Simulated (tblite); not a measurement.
Run report: C7H16N2Si, geometry relaxation

The run: geometry relaxation of C7H16N2Si. Method and program: GFN2-xTB geometry optimisation, gas phase (tblite 0.8.0).

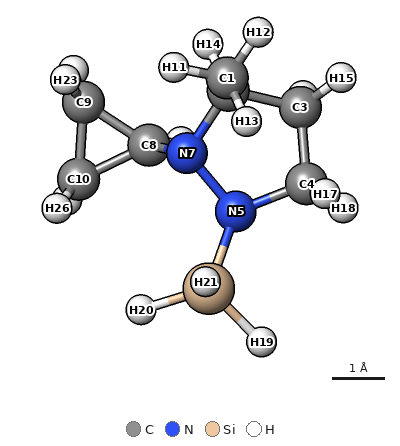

The structure as given in the input (ball-and-stick view, seen at a tilt; atoms are numbered from 1 in the order of the input).

**Summary**

| quantity | value |
| --- | --- |
| outcome | converged |
| total energy | −835.8931 eV |
| hardware | 1 CPU thread, shared host |
| wall time | 1.6 s |
| peak memory | 0.18 GiB |

**The input**
```
{"job": {"kind": "relax", "xc": "GFN2-xTB", "basis": "xTB"}, "charge": 0, "multiplicity": 1}
C     -0.011600     2.186300     1.080300
C     -0.150300     1.360900    -0.205700
C      1.094200     1.443700    -1.072700
C      1.992000     0.391700    -0.512400
N      1.090000    -0.674700    -0.027900
Si     1.543200    -1.813100     1.166200
N     -0.245900    -0.071700     0.158900
C     -1.173200    -0.782600    -0.745700
C     -2.660600    -0.639500    -0.542800
C     -2.002400    -1.941200    -0.225100
H     -0.917700     2.075300     1.702300
H      0.080300     3.248200     0.836700
H      0.841300     1.902900     1.696100
H     -1.024500     1.715600    -0.740800
H      1.547500     2.446200    -1.067700
H      0.823300     1.197600    -2.100300
H      2.577500     0.815900     0.325300
H      2.695100     0.007300    -1.257000
H      2.864400    -2.373500     0.786000
H      0.556500    -2.907100     1.269300
H      1.692600    -1.103100     2.472800
H     -0.850500    -0.853700    -1.784400
H     -3.006300    -0.027200     0.300900
H     -3.300400    -0.592400    -1.425500
H     -2.162900    -2.772400    -0.893300
H     -1.912600    -2.217000     0.819800
```

The first line tells a small driver script what to run in tblite; the rest is the geometry in Å.

Launched with:
```bash
OMP_NUM_THREADS=1 python <driver script> task.json out
```

**What the program printed**
```
step      E/eV     max force
  0    -835.58216    1.566
  1    -835.68425    0.548
  2    -835.70406    0.306
  3    -835.72296    0.241
  4    -835.73285    0.297
  5    -835.74961    0.294
  6    -835.76081    0.254
  7    -835.76986    0.213
  8    -835.77671    0.174
  9    -835.78395    0.223
 10    -835.79038    0.207
 11    -835.79538    0.171
 12    -835.79930    0.127
 13    -835.80304    0.170
 14    -835.80649    0.134
 15    -835.80907    0.094
 16    -835.81080    0.077
 17    -835.81223    0.084
 18    -835.81371    0.107
 19    -835.81512    0.090
 20    -835.81627    0.075
 21    -835.81720    0.059
 22    -835.81802    0.057
 23    -835.81876    0.069
 24    -835.81939    0.067
 25    -835.81994    0.053
 26    -835.82046    0.052
 27    -835.82098    0.058
 28    -835.82155    0.053
 29    -835.82218    0.052
 30    -835.82296    0.062
 31    -835.82393    0.069
 32    -835.82515    0.065
 33    -835.82659    0.075
 34    -835.82820    0.083
 35    -835.82990    0.084
 36    -835.83169    0.096
 37    -835.83345    0.103
 38    -835.83516    0.094
 39    -835.83703    0.096
 40    -835.83906    0.104
 41    -835.84090    0.097
 42    -835.84230    0.094
 43    -835.84347    0.086
 44    -835.84391    0.110
 45    -835.84542    0.095
 46    -835.84632    0.072
 47    -835.84818    0.062
 48    -835.84898    0.075
 49    -835.85083    0.075
 50    -835.85193    0.061
 51    -835.85282    0.055
 52    -835.85345    0.051
 53    -835.85417    0.053
 54    -835.85488    0.057
 55    -835.85557    0.057
 56    -835.85615    0.047
 57    -835.85658    0.038
 58    -835.85691    0.039
 59    -835.85722    0.037
 60    -835.85756    0.038
 61    -835.85796    0.045
 62    -835.85841    0.051
 63    -835.85890    0.050
 64    -835.85941    0.055
 65    -835.85998    0.059
 66    -835.86068    0.055
 67    -835.86161    0.063
 68    -835.86276    0.071
 69    -835.86395    0.070
 70    -835.86510    0.083
 71    -835.86639    0.099
 72    -835.86806    0.105
 73    -835.87018    0.117
 74    -835.87232    0.100
 75    -835.87297    0.132
 76    -835.87490    0.097
 77    -835.87582    0.080
 78    -835.87767    0.060
 79    -835.87862    0.067
 80    -835.87960    0.056
 81    -835.88003    0.035
 82    -835.88036    0.035
 83    -835.88073    0.038
 84    -835.88108    0.050
 85    -835.88135    0.046
 86    -835.88156    0.029
 87    -835.88173    0.024
 88    -835.88187    0.024
 89    -835.88199    0.028
 90    -835.88210    0.023
 91    -835.88220    0.021
 92    -835.88232    0.024
 93    -835.88247    0.027
 94    -835.88266    0.034
 95    -835.88286    0.032
 96    -835.88305    0.026
 97    -835.88321    0.026
 98    -835.88338    0.028
 99    -835.88361    0.040
100    -835.88393    0.056
101    -835.88434    0.055
102    -835.88478    0.037
103    -835.88519    0.033
104    -835.88554    0.037
105    -835.88584    0.043
106    -835.88614    0.036
107    -835.88644    0.040
108    -835.88676    0.043
109    -835.88708    0.043
110    -835.88739    0.036
111    -835.88767    0.034
112    -835.88794    0.032
113    -835.88818    0.031
114    -835.88838    0.026
115    -835.88856    0.023
116    -835.88871    0.023
117    -835.88887    0.033
118    -835.88906    0.030
119    -835.88926    0.026
120    -835.88941    0.026
121    -835.88955    0.027
122    -835.88973    0.026
123    -835.89001    0.032
124    -835.89036    0.036
125    -835.89069    0.033
126    -835.89095    0.036
127    -835.89115    0.027
128    -835.89133    0.028
129    -835.89152    0.023
130    -835.89169    0.027
131    -835.89182    0.022
132    -835.89198    0.026
133    -835.89218    0.024
134    -835.89236    0.029
135    -835.89250    0.023
136    -835.89260    0.020
137    -835.89269    0.019
138    -835.89279    0.025
139    -835.89287    0.022
140    -835.89291    0.012
141    -835.89295    0.015
142    -835.89299    0.010
143    -835.89302    0.010
144    -835.89305    0.010
145    -835.89308    0.009
```

**Trajectory as extended XYZ (Å, eV, eV/Å), 4 of the 146 frames kept, from step=0 to step=145**
```
26
Properties=species:S:1:pos:R:3:forces:R:3 step=0 energy=-835.58216
C    -0.0116    2.1863    1.0803   -0.5140   0.2770   0.3510
C    -0.1503    1.3609   -0.2057    0.5030  -0.3800   1.0210
C     1.0942    1.4437   -1.0727   -0.1610   0.8800  -0.7250
C     1.9920    0.3917   -0.5124    0.4230  -0.8060   0.7440
N     1.0900   -0.6747   -0.0279   -0.4000   1.4130  -0.5450
Si    1.5432   -1.8131    1.1662    0.3670  -0.2980   0.7410
N    -0.2459   -0.0717    0.1589   -0.6520  -0.7090  -1.1610
C    -1.1732   -0.7826   -0.7457   -0.0770   0.1400   0.6770
C    -2.6606   -0.6395   -0.5428   -0.1460   0.3890   0.2190
C    -2.0024   -1.9412   -0.2251    0.3850   0.2650   0.1070
H    -0.9177    2.0753    1.7023    0.3960  -0.0580  -0.3140
H     0.0803    3.2482    0.8367    0.0280  -0.1470  -0.0330
H     0.8413    1.9029    1.6961   -0.0560  -0.1400  -0.2420
H    -1.0245    1.7156   -0.7408   -0.2980  -0.1990  -0.0580
H     1.5475    2.4462   -1.0677   -0.1100  -0.3200   0.0230
H     0.8233    1.1976   -2.1003    0.0080   0.0160  -0.1230
H     2.5775    0.8159    0.3253   -0.0580  -0.1820  -0.1830
H     2.6951    0.0073   -1.2570   -0.0920  -0.1790   0.1240
H     2.8644   -2.3735    0.7860   -0.3090   0.2100  -0.0270
H     0.5565   -2.9071    1.2693    0.1430   0.3430  -0.1040
H     1.6926   -1.1031    2.4728   -0.0300  -0.3250  -0.1780
H    -0.8505   -0.8537   -1.7844    0.1430  -0.0230   0.0940
H    -3.0063   -0.0272    0.3009    0.1950  -0.3180  -0.4970
H    -3.3004   -0.5924   -1.4255    0.2240   0.1040   0.3030
H    -2.1629   -2.7724   -0.8933    0.0190  -0.0480   0.0190
H    -1.9126   -2.2170    0.8198    0.0700   0.0960  -0.2310
26
Properties=species:S:1:pos:R:3:forces:R:3 step=48 energy=-835.84898
C     0.0331    2.1634    1.1839    0.0060   0.0120   0.0280
C    -0.1987    1.3836   -0.1068   -0.0030   0.0470   0.0220
C     0.9910    1.4682   -1.0839    0.0420  -0.0340   0.0190
C     1.8702    0.2884   -0.6530    0.0340  -0.0580   0.0330
N     1.0234   -0.5085    0.2254    0.0190  -0.0130  -0.0350
Si    1.5256   -1.7021    1.3443    0.0120   0.0260   0.0390
N    -0.3165   -0.0400    0.1979   -0.0060   0.0270  -0.0060
C    -1.0913   -0.7660   -0.7730   -0.0050   0.0030   0.0080
C    -2.5829   -0.6477   -0.7150   -0.0070   0.0250  -0.0150
C    -1.9161   -1.9100   -0.2669    0.0090  -0.0160   0.0000
H    -0.8101    2.0160    1.8551    0.0250  -0.0270  -0.0120
H     0.1279    3.2278    0.9787    0.0290  -0.0340  -0.0320
H     0.9331    1.8126    1.6820    0.0020  -0.0010  -0.0240
H    -1.1227    1.7309   -0.5742   -0.0440   0.0030  -0.0150
H     1.5134    2.4207   -1.0267   -0.0240  -0.0170   0.0250
H     0.6358    1.3229   -2.1057    0.0210   0.0530   0.0180
H     2.7585    0.6127   -0.1033   -0.0240   0.0550  -0.0330
H     2.2096   -0.3013   -1.5138   -0.0310   0.0110   0.0080
H     2.8248   -2.1577    0.8387   -0.0280   0.0040   0.0190
H     0.5350   -2.7788    1.3513    0.0360   0.0070   0.0030
H     1.6924   -1.1909    2.7165   -0.0090   0.0020  -0.0150
H    -0.6344   -0.8729   -1.7576   -0.0160  -0.0280  -0.0110
H    -3.0092   -0.0135    0.0457    0.0160   0.0240   0.0120
H    -3.1265   -0.6450   -1.6467   -0.0330  -0.0070  -0.0240
H    -1.9989   -2.7968   -0.8737   -0.0210  -0.0320  -0.0290
H    -1.8874   -2.0934    0.7941    0.0020  -0.0310   0.0180
26
Properties=species:S:1:pos:R:3:forces:R:3 step=97 energy=-835.88321
C     0.0811    2.0199    1.2498   -0.0020   0.0140  -0.0090
C    -0.1755    1.3279   -0.0854    0.0010   0.0090   0.0050
C     1.0249    1.4729   -1.0463   -0.0100   0.0070   0.0000
C     1.8173    0.1742   -0.8215   -0.0070  -0.0030   0.0010
N     1.0191   -0.6006    0.1176    0.0140   0.0030   0.0000
Si    1.5517   -1.4813    1.4896    0.0040   0.0000   0.0050
N    -0.3113   -0.1102    0.1308    0.0100  -0.0050   0.0030
C    -1.1227   -0.7780   -0.8499    0.0050  -0.0080   0.0000
C    -2.6073   -0.6274   -0.7319   -0.0090  -0.0040   0.0020
C    -1.9565   -1.9259   -0.3646   -0.0110   0.0050  -0.0040
H    -0.7255    1.7983    1.9444    0.0060   0.0030  -0.0210
H     0.1398    3.0960    1.1052    0.0010   0.0080   0.0210
H     1.0141    1.6681    1.6824   -0.0140   0.0050  -0.0130
H    -1.0976    1.7150   -0.5273    0.0000   0.0050   0.0080
H     1.6110    2.3608   -0.8193    0.0150  -0.0130   0.0070
H     0.6778    1.5426   -2.0771    0.0090   0.0060  -0.0100
H     2.8090    0.3575   -0.4069   -0.0080   0.0060  -0.0020
H     1.9422   -0.3758   -1.7631   -0.0100  -0.0170   0.0070
H     2.9442   -1.8174    1.1884    0.0040  -0.0020   0.0130
H     0.7130   -2.6759    1.5944   -0.0060   0.0070  -0.0050
H     1.4825   -0.7388    2.7587    0.0080  -0.0110  -0.0100
H    -0.7035   -0.8530   -1.8535    0.0120   0.0070  -0.0070
H    -2.9813   -0.0064    0.0669   -0.0040  -0.0190   0.0170
H    -3.1881   -0.5748   -1.6404   -0.0110  -0.0020   0.0000
H    -2.0930   -2.7788   -1.0117    0.0090   0.0070   0.0020
H    -1.8864   -2.1660    0.6840   -0.0050  -0.0070  -0.0110
26
Properties=species:S:1:pos:R:3:forces:R:3 step=145 energy=-835.89308
C     0.0450    2.0745    1.2180   -0.0040   0.0000   0.0040
C    -0.1396    1.3581   -0.1157    0.0010  -0.0040   0.0030
C     1.1244    1.4631   -1.0029    0.0020  -0.0030   0.0010
C     1.7731    0.0735   -0.8737    0.0000  -0.0020   0.0000
N     0.9764   -0.6210    0.1210    0.0050   0.0020   0.0020
Si    1.5142   -1.4252    1.5381    0.0000  -0.0010   0.0000
N    -0.3320   -0.0744    0.1196    0.0040  -0.0040  -0.0060
C    -1.1662   -0.7035   -0.8674    0.0030  -0.0030   0.0010
C    -2.6423   -0.7032   -0.6076    0.0020   0.0030   0.0000
C    -1.8578   -1.9707   -0.4675    0.0080   0.0020  -0.0020
H    -0.8052    1.8747    1.8647   -0.0080   0.0010   0.0000
H     0.1253    3.1477    1.0616    0.0040  -0.0010  -0.0040
H     0.9451    1.7198    1.7125   -0.0030  -0.0040   0.0010
H    -1.0250    1.7557   -0.6203    0.0050   0.0010   0.0020
H     1.7848    2.2498   -0.6437    0.0040   0.0010   0.0030
H     0.8624    1.6800   -2.0377   -0.0060   0.0030  -0.0050
H     2.8137    0.1205   -0.5563    0.0000   0.0040  -0.0050
H     1.7318   -0.4661   -1.8293    0.0030   0.0040  -0.0070
H     2.9065   -1.7796    1.2571   -0.0030   0.0000   0.0000
H     0.6800   -2.6154    1.7114   -0.0080   0.0040   0.0000
H     1.4505   -0.6219    2.7684    0.0000   0.0010  -0.0010
H    -0.8401   -0.6174   -1.9054   -0.0030  -0.0070   0.0050
H    -2.9820   -0.2227    0.2961   -0.0030  -0.0010   0.0050
H    -3.3120   -0.5944   -1.4473   -0.0010   0.0040   0.0000
H    -1.9805   -2.7444   -1.2097    0.0010   0.0000   0.0000
H    -1.6713   -2.3349    0.5294   -0.0030  -0.0010   0.0040
```

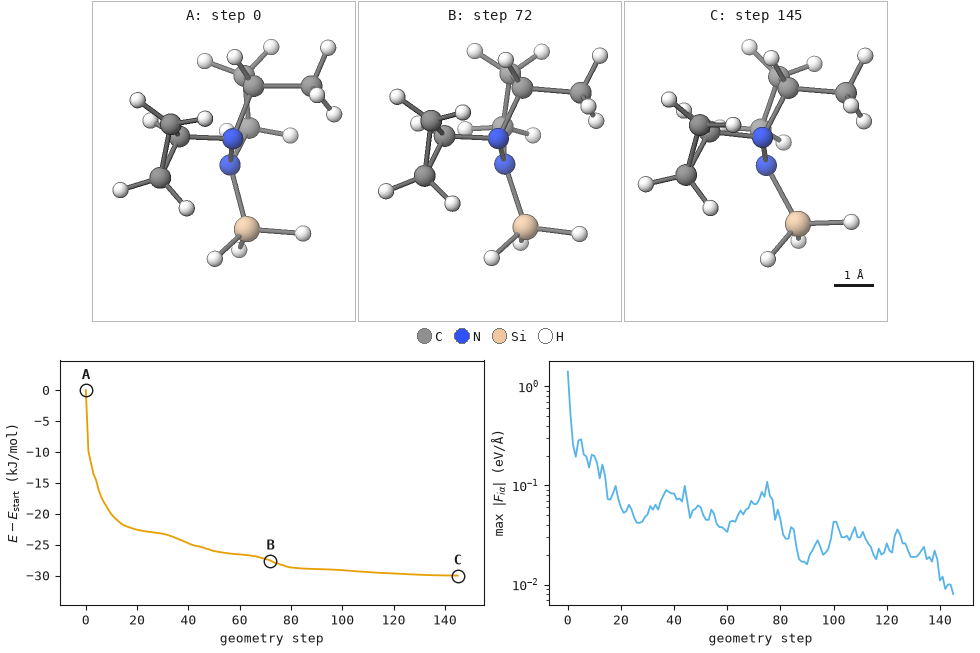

Frames of the relaxation (ball-and-stick view, seen at a tilt) above the curves, on which the letters mark them (steps are counted from 0).

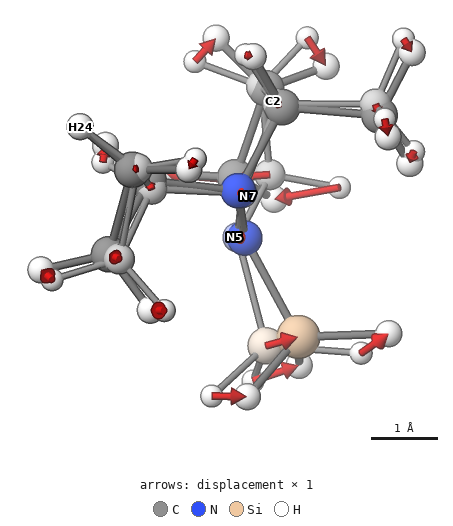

Start (faint) and end (solid) with the displacements as red arrows, at true length (ball-and-stick view, seen at a tilt). The two geometries are laid on each other by the best rigid fit. The largest move after the best rigid fit is that of H18, 1.22 Å. By element the largest moves are H 1.22 Å, Si 0.54 Å, C 0.53 Å, N 0.20 Å. Among the contacts that change: N5–N7 1.478 → 1.418 Å, C3–C4 1.492 → 1.539 Å, N7–C8 1.478 → 1.437 Å, C2–C3 1.519 → 1.548 Å. Among the angles that change: N5–Si6–H21 108.7° → 114.9°, C4–N5–Si6 123.2° → 128.2°, N5–N7–C8 107.1° → 111.6°. After 145 geometry steps the energy has fallen by 30.0 kJ/mol. Largest force component: 1.4 eV/Å at the start, 0.008 eV/Å at the end. (Atoms are counted from 1 in the order of the input.)

Hardware used: one thread of Arm Neoverse V1. The machine was shared with other jobs.
